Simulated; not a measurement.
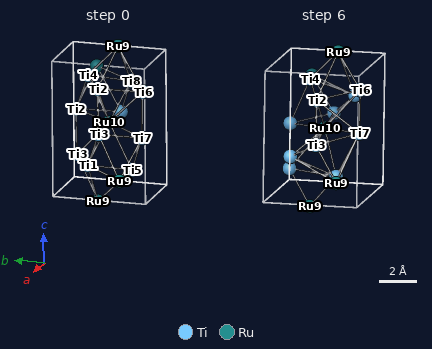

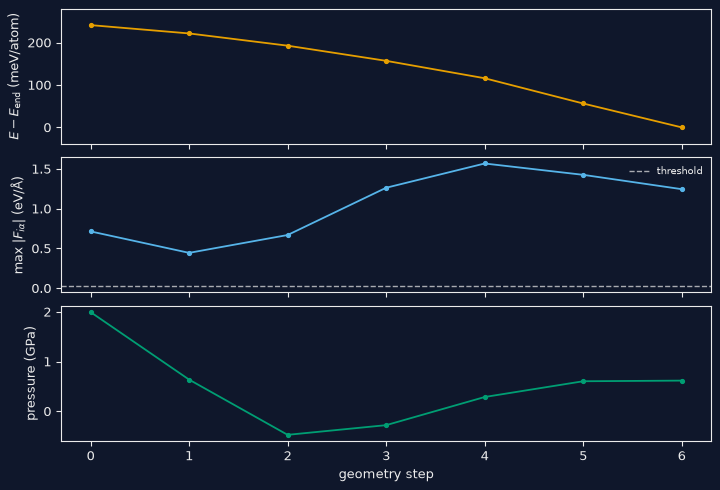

First and last geometry of a relaxation of solid Ti4Ru (a generated structure, set up in P1) (coarse preliminary run), with the history of the run. The picture is a ball-and-stick view of the cell of the calculation, seen from a free direction.

The calculation used DFT PBE, scalar-relativistic, plane waves, PAW.

Input
```yaml
crystal:
  lattice:
    - [-2.1185878162, 3.8104724773, -0.036693446]
    - [0.0422282341, -0.0267037606, 5.2452607289]
    - [6.578307116, 3.9389581237, 0.0333558577]
  atoms:
    - { symbol: Ti, position: [0.4807932218, 0.7434516635, 0.1707054409] }
    - { symbol: Ti, position: [-0.0004023435, 0.7417497283, 0.6643742608] }
    - { symbol: Ti, position: [0.0038811987, 0.7327948938, 0.3289307703] }
    - { symbol: Ti, position: [0.4963804168, 0.7283970849, 0.8390990311] }
    - { symbol: Ti, position: [0.4901927232, 0.2617785968, 0.1639394979] }
    - { symbol: Ti, position: [-0.0001240271, 0.2551482368, 0.6710202178] }
    - { symbol: Ti, position: [0.0168410236, 0.2627132016, 0.3314974534] }
    - { symbol: Ti, position: [0.5168449638, 0.2585413293, 0.8287384888] }
    - { symbol: Ru, position: [1.0008330117, 0.5136641841, -0.0045021488] }
    - { symbol: Ru, position: [0.4947598109, 0.501761081, 0.5061969878] }
basis:
  ecutwfc: 420
kpoints:
  mp_grid: { grid: [6, 4, 4] }
hamiltonian:
  xc: pbe
scf:
  occupations: { method: gaussian, width: 0.2 }
  lower_state_search: "off"
output:
  forces: true
  stress: true
  eigenvalues: true
relax:
  adjacent_minimum: "off"
  f_tol: 0.025
  max_steps: 60
  cell: { stress_tol: 0.25 }
```

Launched with:
```bash
dft run input.yaml --threads 1 --pin off --max-ram 2560MiB --backend cpu --events-out ev --progress --plain --runs-dir out
```

Read the history and describe the run.

Answer. The run was cut off at its time limit before the relaxation converged, so the last structure is only a point on the way. The energy falls by 241 meV per atom in 6 geometry steps. Largest force component: 0.71 eV/Å at the start, 1.2 eV/Å at the end. The pressure goes from 1.99 to 0.62 GPa. Ti1 moves most relative to the cell: 0.95 Å roughly along [−1 2 1]. By element the largest moves are Ti 0.95 Å, Ru 0.09 Å. The volume changes by +1.7 %, with a 4.360 → 4.613 Å (+5.8 %), b 5.245 → 5.238 Å (−0.1 %), c 7.668 → 7.399 Å (−3.5 %), α 89.5° → 91.3°, β 88.2° → 91.7°, γ 91.0° → 85.7°. Some distances before and after: Ti4–Ti5 3.476 → 2.524 Å, Ti1–Ru9 2.885 → 3.775 Å, Ti1–Ti7 3.621 → 2.880 Å, Ti5–Ti7 2.396 → 3.080 Å. New bonds form: Ti1–Ti7 (3.62 → 2.88 Å), Ti2–Ti7 (3.60 → 2.94 Å), Ti4–Ti5 (3.48 → 2.52 Å). Bonds break: Ti1–Ru9 (2.88 → 3.78 Å). The space group stays P1 (No. 1).

Run time: the PBE cell relaxation behind this (10 atoms in its input) was stopped at its time limit after 9.4 min of wall time on one thread of Intel Xeon at 2.7 GHz, with a peak memory of 0.79 GiB. The host was shared, so the time is rough. The program was a development build.
